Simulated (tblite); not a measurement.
Geometry relaxation of C3H11F2NSi3 (part 1 of 3)

- system: C3H11F2NSi3
- method: GFN2-xTB geometry optimisation, gas phase (tblite 0.8.0)

It belongs to a series of runs on one base structure; here: H on C replaced by CH=NMe.

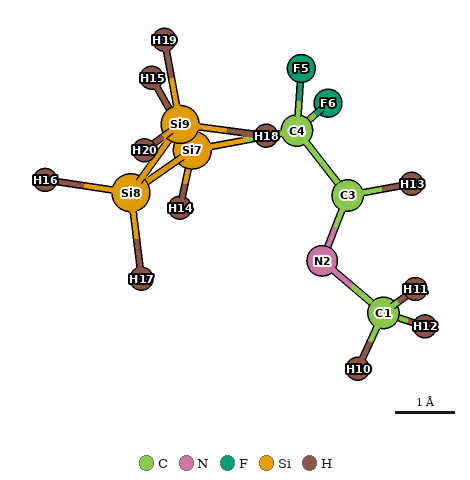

Fig. 1: The structure as given in the input (ball-and-stick view, seen at an oblique angle; atoms are numbered from 1 in the order of the input). Bond lengths as drawn: C–C 1.50 Å, C–F 1.36 to 1.37 Å, C–H 1.09 to 1.12 Å, C–N 1.30 to 1.44 Å, C–Si 1.85 Å, H–Si 1.48 to 1.50 Å and Si–Si 2.29 Å.

**Input**
```
{"job": {"kind": "relax", "xc": "GFN2-xTB", "basis": "xTB"}, "charge": 0, "multiplicity": 1}
C     -2.754600     1.003500    -0.704000
N     -1.603100     0.398700    -0.075500
C     -0.939900     1.208800     0.699900
C      0.307300     0.852200     1.448800
F      1.375800     1.487800     0.901300
F      0.216700     1.380500     2.714100
Si     0.756400    -0.932900     1.648400
Si     1.008500    -1.946800    -0.385400
Si     2.025700    -0.461200    -1.796100
H     -3.316100     0.236800    -1.251800
H     -2.462500     1.778300    -1.417600
H     -3.451000     1.432500     0.038500
H     -1.272800     2.266700     0.819800
H     -0.241000    -1.690500     2.465100
H      2.044200    -1.075300     2.391600
H      1.834700    -3.178800    -0.229800
H     -0.305300    -2.399100    -0.940500
H      1.213600     0.781500    -1.910100
H      3.364800    -0.095200    -1.269500
H      2.193700    -1.036600    -3.150300
```

The first line tells a small driver script what to run in tblite; the rest is the geometry in Å.

Run on 1 CPU thread, shared host.

Command:
```bash
OMP_NUM_THREADS=1 python <driver script> task.json out
```

**The program's output**
```
step      E/eV     max force
  0    -803.80256    3.148
  1    -803.97658    2.899
  2    -804.07350    0.553
  3    -804.10829    0.490
  4    -804.14414    0.379
  5    -804.16087    0.344
  6    -804.17901    0.356
  7    -804.19737    0.338
  8    -804.21697    0.389
  9    -804.23125    0.293
 10    -804.24128    0.204
 11    -804.24895    0.220
 12    -804.25573    0.212
 13    -804.26199    0.227
 14    -804.26754    0.195
 15    -804.27195    0.137
 16    -804.27514    0.147
 17    -804.27778    0.124
 18    -804.28050    0.119
 19    -804.28422    0.155
 20    -804.28971    0.174
 21    -804.29643    0.228
 22    -804.30306    0.210
 23    -804.31032    0.235
 24    -804.32012    0.251
 25    -804.33277    0.244
 26    -804.34655    0.328
 27    -804.35767    0.233
 28    -804.36316    0.109
 29    -804.36620    0.130
 30    -804.37041    0.144
 31    -804.37618    0.178
 32    -804.38309    0.240
 33    -804.38960    0.190
 34    -804.39467    0.261
 35    -804.39910    0.146
 36    -804.40235    0.126
 37    -804.40505    0.102
 38    -804.40711    0.108
 39    -804.41005    0.124
 40    -804.41285    0.109
 41    -804.41516    0.115
 42    -804.41675    0.112
 43    -804.41840    0.097
 44    -804.42046    0.108
 45    -804.42283    0.119
 46    -804.42520    0.122
 47    -804.42736    0.125
 48    -804.42935    0.120
 49    -804.43117    0.116
 50    -804.43276    0.123
 51    -804.43399    0.094
 52    -804.43505    0.101
 53    -804.43592    0.057
 54    -804.43686    0.068
 55    -804.43750    0.089
 56    -804.43857    0.100
 57    -804.43956    0.084
 58    -804.44058    0.077
 59    -804.44153    0.077
 60    -804.44259    0.077
 61    -804.44370    0.077
 62    -804.44461    0.055
 63    -804.44521    0.060
 64    -804.44575    0.064
 65    -804.44656    0.071
 66    -804.44780    0.084
 67    -804.44922    0.091
 68    -804.45024    0.060
 69    -804.45076    0.053
 70    -804.45112    0.045
 71    -804.45160    0.055
 72    -804.45220    0.062
 73    -804.45288    0.048
 74    -804.45346    0.060
 75    -804.45406    0.074
 76    -804.45487    0.099
 77    -804.45560    0.083
 78    -804.45610    0.041
 79    -804.45647    0.040
 80    -804.45690    0.049
 81    -804.45743    0.073
 82    -804.45798    0.066
 83    -804.45844    0.052
 84    -804.45882    0.043
 85    -804.45927    0.043
 86    -804.45988    0.057
 87    -804.46063    0.053
 88    -804.46136    0.057
 89    -804.46193    0.060
 90    -804.46244    0.048
 91    -804.46298    0.049
 92    -804.46365    0.073
 93    -804.46448    0.076
 94    -804.46540    0.078
 95    -804.46627    0.073
 96    -804.46703    0.065
 97    -804.46762    0.060
 98    -804.46807    0.042
 99    -804.46841    0.037
100    -804.46870    0.033
101    -804.46900    0.055
102    -804.46937    0.061
103    -804.46982    0.050
104    -804.47033    0.063
105    -804.47092    0.066
106    -804.47150    0.052
107    -804.47191    0.049
108    -804.47215    0.038
109    -804.47231    0.023
110    -804.47243    0.035
111    -804.47261    0.042
112    -804.47285    0.038
113    -804.47306    0.030
114    -804.47314    0.014
115    -804.47317    0.012
116    -804.47320    0.013
117    -804.47323    0.014
118    -804.47327    0.015
119    -804.47332    0.019
120    -804.47336    0.017
121    -804.47339    0.012
122    -804.47341    0.011
123    -804.47343    0.009
```

**Trajectory as extended XYZ (Å, eV, eV/Å), 24 of the 124 frames kept, from step=0 to step=123**
```
20
Properties=species:S:1:pos:R:3:forces:R:3 step=0 energy=-803.80256
C    -2.7546    1.0035   -0.7040   -0.4950  -0.4680  -0.0390
N    -1.6031    0.3987   -0.0755    1.4780   2.1200   1.7980
C    -0.9399    1.2088    0.6999   -1.3460  -0.8610  -1.5310
C     0.3073    0.8522    1.4488   -0.7890   0.5140   0.1830
F     1.3758    1.4878    0.9013    0.3280   0.4660  -0.3620
F     0.2167    1.3805    2.7141   -0.1990   0.4440   0.1590
Si    0.7564   -0.9329    1.6484    0.3250  -2.8790   0.4710
Si    1.0085   -1.9468   -0.3854   -0.3620  -0.4110  -0.3460
Si    2.0257   -0.4612   -1.7961    0.2410   0.3270  -0.4280
H    -3.3161    0.2368   -1.2518    0.2790   0.0090   0.0960
H    -2.4625    1.7783   -1.4176    0.0200  -0.0120   0.1370
H    -3.4510    1.4325    0.0385    0.3530   0.0120  -0.2150
H    -1.2728    2.2667    0.8198    0.2200  -0.5160   0.0920
H    -0.2410   -1.6905    2.4651    0.2090   0.6350  -0.0780
H     2.0442   -1.0753    2.3916   -0.4420   0.4360  -0.0670
H     1.8347   -3.1788   -0.2298   -0.2770   0.2390   0.0090
H    -0.3053   -2.3991   -0.9405    0.4360   0.0200   0.2080
H     1.2136    0.7815   -1.9101    0.2880  -0.3140  -0.0640
H     3.3648   -0.0952   -1.2695   -0.3000  -0.0130  -0.2280
H     2.1937   -1.0366   -3.1503    0.0330   0.2530   0.2050
20
Properties=species:S:1:pos:R:3:forces:R:3 step=5 energy=-804.16087
C    -2.7546    0.9875   -0.7011    0.0050  -0.0360   0.0200
N    -1.5850    0.4504   -0.0468    0.1790  -0.0410   0.0930
C    -0.9380    1.2304    0.6975   -0.1350  -0.1290   0.0250
C     0.2941    0.8266    1.4651   -0.1140   0.1190  -0.0420
F     1.3587    1.5008    0.8855   -0.0100  -0.1970   0.0140
F     0.1899    1.4167    2.7062    0.0030  -0.1320  -0.0330
Si    0.7667   -1.0707    1.6495   -0.1810   0.2880   0.0490
Si    1.0033   -1.9628   -0.4367    0.0390   0.0490  -0.0460
Si    2.0363   -0.4476   -1.8187    0.0120  -0.0460  -0.0780
H    -3.2866    0.2080   -1.2460    0.1910  -0.0890   0.1110
H    -2.4654    1.7689   -1.4030    0.0190   0.0360  -0.1110
H    -3.4319    1.4381    0.0278   -0.0490  -0.0050   0.0080
H    -1.2598    2.2718    0.8426    0.1860   0.0320   0.1710
H    -0.2624   -1.6506    2.5011   -0.1050   0.1110   0.1990
H     2.0216   -1.0309    2.4062   -0.0600   0.1140   0.1060
H     1.8099   -3.1714   -0.2334    0.0000  -0.1540  -0.0670
H    -0.2891   -2.4135   -0.9324   -0.1420  -0.1560  -0.0920
H     1.2367    0.7634   -1.9231   -0.0400   0.1310  -0.0920
H     3.3476   -0.0919   -1.2925    0.1200   0.0560  -0.0340
H     2.2028   -1.0127   -3.1509    0.0820   0.0470  -0.2030
20
Properties=species:S:1:pos:R:3:forces:R:3 step=11 energy=-804.24895
C    -2.7333    0.9768   -0.6977   -0.0290  -0.0560  -0.0240
N    -1.5671    0.4675   -0.0305    0.1240   0.0630   0.1060
C    -0.9424    1.2417    0.7315    0.0620  -0.0360  -0.0160
C     0.2725    0.8155    1.4771    0.1540  -0.0350   0.0780
F     1.3552    1.4409    0.8765    0.0160  -0.0280   0.0930
F     0.1842    1.4018    2.7185    0.1510  -0.0160   0.0310
Si    0.7095   -1.0677    1.6626   -0.0140  -0.0420  -0.1140
Si    0.9880   -1.9684   -0.4552    0.0490   0.1150   0.0210
Si    2.0498   -0.4402   -1.8679   -0.0840  -0.1120   0.0790
H    -3.2097    0.1475   -1.2103   -0.0860  -0.0360  -0.0700
H    -2.4624    1.7482   -1.4208    0.0200  -0.0440  -0.0640
H    -3.4290    1.4262    0.0149   -0.0470  -0.0240  -0.0210
H    -1.2076    2.2868    0.9167   -0.1840   0.1200   0.0000
H    -0.3046   -1.5702    2.5898   -0.0620   0.0350   0.0430
H     1.9535   -0.9587    2.4433   -0.0660  -0.0150   0.0030
H     1.7814   -3.2057   -0.2677   -0.0520   0.0880  -0.0280
H    -0.3013   -2.4716   -0.9561    0.0510   0.0260  -0.0110
H     1.2498    0.7835   -1.9714    0.0370  -0.0420  -0.0610
H     3.3660   -0.0731   -1.3323   -0.0560  -0.0230  -0.0730
H     2.2425   -0.9701   -3.2242    0.0170   0.0620   0.0320
20
Properties=species:S:1:pos:R:3:forces:R:3 step=16 energy=-804.27514
C    -2.7234    0.9576   -0.6999    0.0440  -0.0110   0.0110
N    -1.5455    0.4811   -0.0146   -0.0460   0.0080  -0.0500
C    -0.9340    1.2618    0.7529   -0.0360   0.0590   0.0330
C     0.2856    0.8191    1.4935   -0.0320   0.0520  -0.0260
F     1.3812    1.4156    0.8967    0.0420   0.0400  -0.0200
F     0.2353    1.3866    2.7430    0.0280   0.0370   0.0200
Si    0.6756   -1.0700    1.6596   -0.0160  -0.0070   0.0780
Si    0.9819   -1.9502   -0.4530   -0.0660  -0.0440  -0.0110
Si    2.0378   -0.4556   -1.8748    0.0510   0.1120  -0.0810
H    -3.2002    0.1219   -1.2105    0.0890  -0.0260   0.0540
H    -2.4565    1.7169   -1.4413    0.0100  -0.0740   0.0360
H    -3.4371    1.4087   -0.0026    0.0580  -0.0170  -0.0420
H    -1.2354    2.3019    0.9422   -0.0270  -0.0290   0.0380
H    -0.3310   -1.5293    2.6211   -0.0680  -0.0110  -0.0400
H     1.9084   -0.9467    2.4541    0.0150  -0.0830  -0.0020
H     1.7619   -3.1919   -0.2869    0.0550   0.0180   0.0330
H    -0.2885   -2.4781   -0.9692   -0.0430   0.0550  -0.0300
H     1.2617    0.7779   -2.0068   -0.0400   0.0000  -0.0130
H     3.3572   -0.0758   -1.3659    0.0080  -0.0250   0.0180
H     2.2599   -0.9409   -3.2406   -0.0270  -0.0560  -0.0050
20
Properties=species:S:1:pos:R:3:forces:R:3 step=21 energy=-804.29643
C    -2.6957    0.9266   -0.6981    0.0150  -0.0150  -0.0100
N    -1.5139    0.5015   -0.0017    0.1610  -0.0040   0.0860
C    -0.9370    1.2927    0.7851    0.0780  -0.0810   0.0230
C     0.2982    0.8445    1.5060    0.0400  -0.0310   0.0850
F     1.4097    1.4127    0.9053   -0.1340  -0.0130  -0.0760
F     0.2964    1.3989    2.7640   -0.0870   0.0770  -0.0470
Si    0.6341   -1.0685    1.6761   -0.0140   0.0600  -0.1500
Si    0.9587   -1.9335   -0.4610    0.0680   0.1300   0.0120
Si    2.0375   -0.4361   -1.9055   -0.1060  -0.1660   0.1140
H    -3.1458    0.0663   -1.1858    0.0170  -0.0990   0.0250
H    -2.4375    1.6600   -1.4599    0.0530   0.0570  -0.1210
H    -3.4231    1.3911   -0.0307   -0.0340   0.0250   0.0740
H    -1.2879    2.3134    0.9942    0.0480  -0.0540   0.0810
H    -0.4035   -1.5001    2.6273    0.0320   0.0300  -0.1040
H     1.8772   -0.9905    2.4663   -0.0700  -0.0730  -0.0040
H     1.7723   -3.1609   -0.2844   -0.0700   0.0820   0.0000
H    -0.3089   -2.4513   -1.0019    0.0300   0.0250   0.0150
H     1.2444    0.7831   -2.0509    0.0070   0.0400  -0.0130
H     3.3602   -0.0896   -1.3847   -0.0040   0.0360   0.0000
H     2.2593   -0.9497   -3.2626   -0.0280  -0.0260   0.0120
20
Properties=species:S:1:pos:R:3:forces:R:3 step=27 energy=-804.35767
C    -2.5946    0.8484   -0.6957    0.0220  -0.0240  -0.0180
N    -1.3913    0.5426    0.0268   -0.0730   0.0720  -0.0440
C    -0.9233    1.3262    0.8893   -0.0710  -0.0750  -0.0780
C     0.3319    0.9050    1.5709    0.0450  -0.0030  -0.0320
F     1.4112    1.4164    0.8710    0.0180   0.0600   0.0870
F     0.3961    1.4972    2.8025    0.0830   0.0180  -0.0230
Si    0.5370   -1.0245    1.6529    0.0900  -0.0150   0.0960
Si    0.9108   -1.8349   -0.4774   -0.0680  -0.0280   0.0570
Si    1.9991   -0.4311   -1.9449    0.0920   0.1790  -0.1180
H    -2.9788   -0.0966   -1.0837   -0.0380   0.1140  -0.0010
H    -2.3642    1.5090   -1.5403    0.0080  -0.1470   0.1020
H    -3.3605    1.3421   -0.0812    0.1690  -0.0440  -0.0460
H    -1.3686    2.2843    1.1834   -0.0290  -0.0430   0.0450
H    -0.5616   -1.4164    2.5432   -0.0530  -0.0080  -0.0580
H     1.7480   -1.1649    2.4851   -0.0740   0.0580   0.0100
H     1.7536   -3.0287   -0.2685   -0.0650  -0.0840   0.0030
H    -0.3302   -2.3545   -1.0630   -0.0470  -0.0710   0.0250
H     1.2230    0.7941   -2.1580    0.0810   0.0000   0.0060
H     3.3342   -0.1040   -1.4344   -0.0560   0.0700  -0.0310
H     2.2230   -0.9990   -3.2811   -0.0350  -0.0270   0.0170
20
Properties=species:S:1:pos:R:3:forces:R:3 step=32 energy=-804.38309
C    -2.5311    0.7942   -0.6950    0.0070   0.0510   0.0220
N    -1.3246    0.5705    0.0314    0.1230  -0.2000  -0.0510
C    -0.9188    1.3335    0.9402    0.0670   0.0130   0.0770
C     0.3590    0.9349    1.5986   -0.0200   0.0910  -0.0250
F     1.4227    1.4363    0.8787    0.1130   0.0080  -0.1240
F     0.4757    1.5491    2.8127   -0.0700  -0.0420   0.1080
Si    0.4946   -1.0009    1.6591   -0.0530  -0.0170  -0.0630
Si    0.8730   -1.7813   -0.4820    0.0040  -0.0720  -0.1120
Si    1.9881   -0.4040   -1.9855   -0.0590  -0.0530   0.0630
H    -2.9081   -0.1678   -1.0307   -0.0340  -0.1050   0.0330
H    -2.3104    1.3879   -1.5793    0.0540   0.0790  -0.1190
H    -3.2899    1.3135   -0.1093   -0.1120   0.1190   0.0600
H    -1.4218    2.2379    1.3047   -0.0640  -0.0710  -0.0240
H    -0.6681   -1.3636    2.4799   -0.0120   0.0010  -0.0420
H     1.6561   -1.2270    2.5207    0.0790   0.0420   0.1410
H     1.7041   -2.9892   -0.2656   -0.0670  -0.0050  -0.0120
H    -0.3559   -2.3355   -1.0817    0.0310   0.0300   0.0850
H     1.2376    0.8260   -2.2258    0.0170   0.0610  -0.0260
H     3.3175   -0.0719   -1.4756    0.0200   0.0570  -0.0240
H     2.1951   -1.0320   -3.2984   -0.0220   0.0120   0.0350
20
Properties=species:S:1:pos:R:3:forces:R:3 step=37 energy=-804.40505
C    -2.5240    0.7957   -0.6945    0.0220  -0.0100  -0.0150
N    -1.3052    0.5424    0.0124    0.0020   0.0970   0.0320
C    -0.9095    1.3043    0.9318   -0.0010  -0.0030  -0.0300
C     0.3755    0.9436    1.5894   -0.0030  -0.0710  -0.0020
F     1.4358    1.4622    0.8693   -0.0360  -0.0320   0.0440
F     0.4652    1.5494    2.8139   -0.0030  -0.0400  -0.0740
Si    0.5171   -0.9981    1.6540    0.0480   0.0150   0.0140
Si    0.8713   -1.7880   -0.4906    0.0310   0.0290   0.0390
Si    1.9831   -0.3909   -1.9778   -0.0370  -0.0230   0.0370
H    -2.9364   -0.1594   -1.0200    0.0220   0.0040   0.0620
H    -2.2895    1.3775   -1.5898   -0.0290  -0.0130   0.0310
H    -3.2653    1.3406   -0.0975    0.0670   0.0340  -0.0530
H    -1.4444    2.1862    1.3086   -0.0370  -0.0860  -0.0410
H    -0.6753   -1.3716    2.4285    0.0380   0.0320  -0.0230
H     1.6569   -1.2029    2.5628   -0.0440   0.0320   0.0270
H     1.6617   -3.0162   -0.2658    0.0450  -0.0300  -0.0250
H    -0.3685   -2.3477   -1.0465   -0.0600   0.0470  -0.0040
H     1.2623    0.8562   -2.2270   -0.0410   0.0050  -0.0230
H     3.3119   -0.0270   -1.4843    0.0130  -0.0230  -0.0110
H     2.1719   -1.0456   -3.2800    0.0030   0.0360   0.0170
20
Properties=species:S:1:pos:R:3:forces:R:3 step=43 energy=-804.41840
C    -2.4800    0.7744   -0.6964   -0.0290   0.0290  -0.0420
N    -1.2511    0.5565   -0.0053   -0.0080   0.0120  -0.0670
C    -0.9001    1.2938    0.9501   -0.0170  -0.0680  -0.0550
C     0.3898    0.9496    1.5951    0.0510   0.0110   0.0310
F     1.4459    1.4630    0.8696    0.0170   0.0000  -0.0310
F     0.4937    1.5547    2.8140   -0.0110   0.0090   0.0680
Si    0.5191   -0.9882    1.6564    0.0230  -0.0180   0.0200
Si    0.8585   -1.7705   -0.4880    0.0170   0.0150   0.0080
Si    1.9585   -0.3732   -1.9780    0.0420   0.0460  -0.0520
H    -2.8966   -0.1999   -0.9514   -0.0210   0.0470  -0.0010
H    -2.2623    1.3099   -1.6221   -0.0010  -0.0680  -0.0690
H    -3.2061    1.3645   -0.1247    0.0160  -0.0140   0.0280
H    -1.5039    2.1102    1.3586    0.0200   0.0380   0.0550
H    -0.7153   -1.3324    2.3664   -0.0370  -0.0290   0.0530
H     1.5996   -1.2111    2.6256    0.0130   0.0190   0.0290
H     1.6419   -3.0094   -0.2809    0.0080   0.0000  -0.0360
H    -0.4023   -2.2998   -1.0344   -0.0030   0.0330   0.0160
H     1.2553    0.8771   -2.2724   -0.0330  -0.0420   0.0350
H     3.3017   -0.0114   -1.5157   -0.0360  -0.0230   0.0190
H     2.1487   -1.0471   -3.2694   -0.0090   0.0050  -0.0110
20
Properties=species:S:1:pos:R:3:forces:R:3 step=48 energy=-804.42935
C    -2.4739    0.7869   -0.7147    0.0490  -0.0360   0.0030
N    -1.2289    0.5693   -0.0524    0.0290  -0.0160   0.0370
C    -0.8941    1.2680    0.9369    0.0330   0.0630   0.0490
C     0.3962    0.9361    1.5936   -0.0300   0.0100  -0.0420
F     1.4504    1.4569    0.8712    0.0310  -0.0040   0.0160
F     0.4851    1.5402    2.8171   -0.0220   0.0030  -0.0540
Si    0.5416   -1.0006    1.6750   -0.0270  -0.0010   0.0430
Si    0.8706   -1.7676   -0.4820   -0.0220   0.0190   0.0080
Si    1.9519   -0.3604   -1.9805   -0.0290  -0.0450   0.0120
H    -2.9128   -0.1875   -0.9203   -0.0430  -0.0420  -0.0060
H    -2.2662    1.2665   -1.6721   -0.0730   0.0410  -0.0080
H    -3.1714    1.3958   -0.1261    0.0230   0.0570  -0.1030
H    -1.5108    2.0634    1.3763    0.0170  -0.0570   0.0130
H    -0.7145   -1.3306    2.3649    0.0410  -0.0390   0.0200
H     1.5931   -1.1759    2.6852    0.0170  -0.0320  -0.0010
H     1.6430   -3.0230   -0.3175   -0.0360   0.0430  -0.0130
H    -0.4198   -2.2532   -1.0051    0.0450   0.0020   0.0210
H     1.2232    0.8731   -2.2680   -0.0140   0.0130   0.0320
H     3.2937   -0.0137   -1.5135    0.0120   0.0330   0.0180
H     2.1384   -1.0328   -3.2709    0.0000  -0.0140  -0.0450
20
Properties=species:S:1:pos:R:3:forces:R:3 step=53 energy=-804.43592
C    -2.4627    0.7866   -0.7283   -0.0430   0.0240  -0.0130
N    -1.2109    0.5737   -0.0759   -0.0340   0.0070  -0.0440
C    -0.8863    1.2564    0.9287    0.0000  -0.0360  -0.0320
C     0.4014    0.9321    1.5866    0.0310  -0.0180   0.0260
F     1.4611    1.4550    0.8744    0.0120  -0.0290   0.0120
F     0.4754    1.5391    2.8091    0.0050   0.0330   0.0030
Si    0.5554   -1.0046    1.6931    0.0190   0.0080  -0.0150
Si    0.8730   -1.7552   -0.4711   -0.0010   0.0300   0.0060
Si    1.9439   -0.3595   -1.9808    0.0060   0.0100  -0.0050
H    -2.9298   -0.1835   -0.9004    0.0400  -0.0040   0.0210
H    -2.2830    1.2450   -1.7016    0.0490  -0.0220  -0.0200
H    -3.1414    1.4285   -0.1543   -0.0170   0.0280  -0.0020
H    -1.5166    2.0225    1.3938   -0.0320   0.0140   0.0080
H    -0.7052   -1.3468    2.3638    0.0070  -0.0240   0.0480
H     1.5949   -1.1723    2.7168    0.0130  -0.0190  -0.0140
H     1.6350   -3.0167   -0.3387   -0.0060  -0.0050   0.0230
H    -0.4229   -2.2227   -0.9824   -0.0380  -0.0360  -0.0090
H     1.2016    0.8705   -2.2531    0.0140  -0.0030   0.0120
H     3.2847   -0.0065   -1.5072   -0.0230   0.0220  -0.0220
H     2.1273   -1.0311   -3.2756   -0.0010   0.0200   0.0140
```

Timing: the GFN2-xTB geometry optimisation behind this (20 atoms in its input) took 2.3 s of wall time on one thread of Arm Neoverse N1, with a peak memory of 0.18 GiB. The machine was shared with other jobs.
